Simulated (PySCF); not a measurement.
# Geometry relaxation, with input and output: CH₂Br₂OSi

CH₂Br₂OSi, computed with PBE0-D3(BJ)/ma-def2-SVP geometry optimisation, gas phase (PySCF 2.14.0).

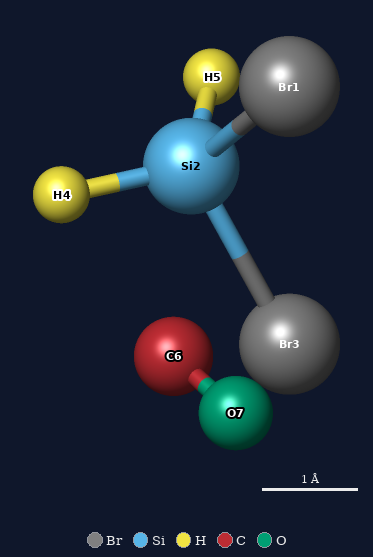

Figure 1. The structure as given in the input (ball-and-stick view, seen at an oblique angle; atoms are numbered from 1 in the order of the input). Bond lengths as drawn: Br–Si 2.22 Å, C–O 1.13 Å and H–Si 1.44 to 1.45 Å.

The input:
```
{"job": {"xc": "PBE0", "basis": "ma-def2-SVP", "d3": "d3bj", "grid": 1, "kind": "geom"}, "charge": 0, "multiplicity": 1}
Br    -1.632436     1.175826    -0.209716
Si    -0.092038    -0.415746    -0.136614
Br     1.856700     0.494497    -0.670596
H     -0.017252    -0.941465     1.203889
H     -0.414791    -1.353138    -1.195183
C      0.604135     1.754763     1.915070
O      0.825968     2.857220     1.980274
```

The first line tells a small driver script what to run in PySCF; the rest is the geometry in Å.

Hardware: 1 CPU thread, shared host.

Launch command:
```bash
OMP_NUM_THREADS=1 python <driver script> task.json out
```

Output:
```
step   0  E = -5550.76662338  max force = 0.015263
step   1  E = -5550.77058630  max force = 0.002523
step   2  E = -5550.77147005  max force = 0.003723
step   3  E = -5550.77177642  max force = 0.000889
step   4  E = -5550.77178408  max force = 0.000439
optimisation converged
```

Trajectory as extended XYZ (Å, eV, eV/Å), 5 frames, from step=0 to step=4:
```
7
Properties=species:S:1:pos:R:3:forces:R:3 step=0 energy=-151044.05330
Br   -1.6324    1.1758   -0.2097   -0.3175   0.0106  -0.0762
Si   -0.0920   -0.4158   -0.1366    0.0920   0.7848  -0.3752
Br    1.8567    0.4945   -0.6706    0.2967  -0.0784  -0.1907
H    -0.0173   -0.9415    1.2039   -0.0001  -0.4229   0.6553
H    -0.4148   -1.3531   -1.1952   -0.1587  -0.5391  -0.3785
C     0.6041    1.7548    1.9151    0.0085  -0.1297   0.2811
O     0.8260    2.8572    1.9803    0.0790   0.3747   0.0842
7
Properties=species:S:1:pos:R:3:forces:R:3 step=1 energy=-151044.16113
Br   -1.7089    1.1020   -0.2861    0.0259   0.0142  -0.0170
Si   -0.1037   -0.4343   -0.2231   -0.0094   0.0599  -0.0926
Br    1.8770    0.4125   -0.7792   -0.0194  -0.0079  -0.0395
H    -0.0282   -0.9866    1.1424    0.0078  -0.0551   0.0819
H    -0.4378   -1.4341   -1.2560   -0.0380  -0.1297  -0.0699
C     0.6285    1.8138    2.0130    0.0109   0.0106   0.0794
O     0.8430    2.9206    2.0430    0.0222   0.1081   0.0577
7
Properties=species:S:1:pos:R:3:forces:R:3 step=2 energy=-151044.18518
Br   -1.6467    1.1247   -0.3620   -0.1831   0.0155  -0.0416
Si   -0.1540   -0.5105   -0.3392    0.0756   0.1914   0.0920
Br    1.8190    0.3222   -0.9045    0.1635  -0.0287  -0.0837
H    -0.0615   -1.0289    1.0396   -0.0110  -0.0977   0.0765
H    -0.5355   -1.5213   -1.3451   -0.0547  -0.0889  -0.0708
C     0.6912    1.9090    2.1400   -0.0025  -0.0766   0.0051
O     0.9025    3.0106    2.2570    0.0122   0.0849   0.0225
7
Properties=species:S:1:pos:R:3:forces:R:3 step=3 energy=-151044.19352
Br   -1.6836    1.0944   -0.3894   -0.0163  -0.0124   0.0137
Si   -0.1533   -0.5134   -0.3324   -0.0067  -0.0109  -0.0457
Br    1.8236    0.2751   -0.9675    0.0061  -0.0209   0.0023
H    -0.0493   -1.0304    1.0519    0.0094   0.0217   0.0079
H    -0.5570   -1.5535   -1.3118    0.0031   0.0201   0.0183
C     0.7076    1.9360    2.1122    0.0037  -0.0148  -0.0105
O     0.9050    3.0386    2.2457    0.0006   0.0172   0.0140
7
Properties=species:S:1:pos:R:3:forces:R:3 step=4 energy=-151044.19372
Br   -1.7016    1.0874   -0.3719    0.0173  -0.0037  -0.0105
Si   -0.1649   -0.5161   -0.3385   -0.0064  -0.0105   0.0008
Br    1.8118    0.2484   -1.0046   -0.0226   0.0032   0.0068
H    -0.0408   -1.0181    1.0501    0.0085   0.0063  -0.0080
H    -0.5876   -1.5594   -1.3052    0.0006   0.0068   0.0136
C     0.7400    1.9447    2.1010    0.0038  -0.0013  -0.0103
O     0.9300    3.0457    2.2575   -0.0013  -0.0009   0.0076
```

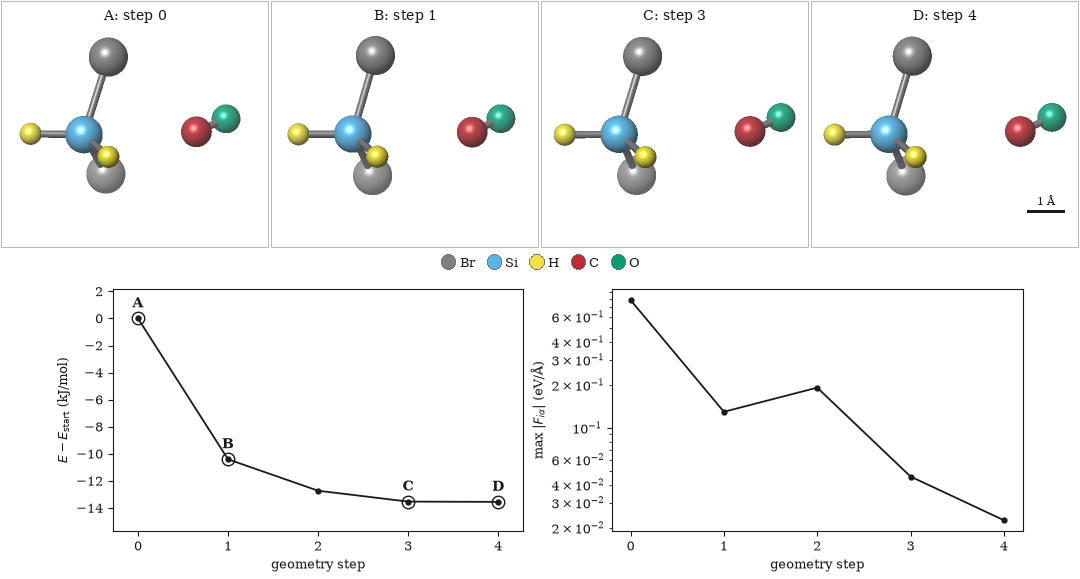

Figure 2. Frames of the relaxation (ball-and-stick view, seen at a tilt) above the curves, on which the letters mark them (steps are counted from 0).

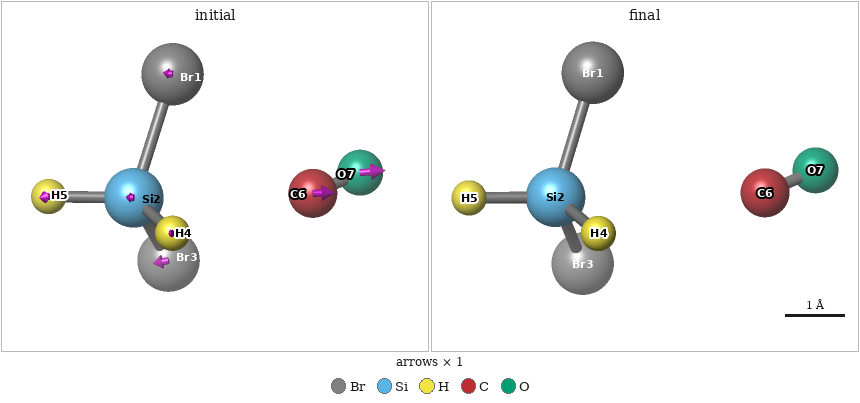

Figure 3. Before (left) and after (right) the relaxation, at one scale (ball-and-stick view, seen at a tilt). The pink arrows give the displacements, at true length. After 4 geometry steps the energy has fallen by 13.5 kJ/mol. The largest force component goes from 0.78 to 0.023 eV/Å. The atom that moves furthest after the best rigid fit is O7 (0.44 Å). Largest moves by element: O 0.44 Å, C 0.38 Å, Br 0.28 Å, H 0.20 Å, Si 0.15 Å. Distances before and after: Si2–H4 1.442 → 1.482 Å, Si2–H5 1.450 → 1.484 Å, Br1–Si2 2.216 → 2.221 Å. Among the angles that change: H4–Si2–H5 117.0° → 113.3°, Br1–Si2–Br3 108.0° → 111.3°. (Atoms are counted from 1 in the order of the input.)

Summary:

| quantity | value |
| --- | --- |
| outcome | converged |
| total energy | −5550.771784 hartree |
| dipole moment | 1.33 D |
| point group | C1 |
| wall time | 43 s |
| peak memory | 0.57 GiB |

Hardware: one thread of Arm Neoverse V2. The machine was shared with other jobs.
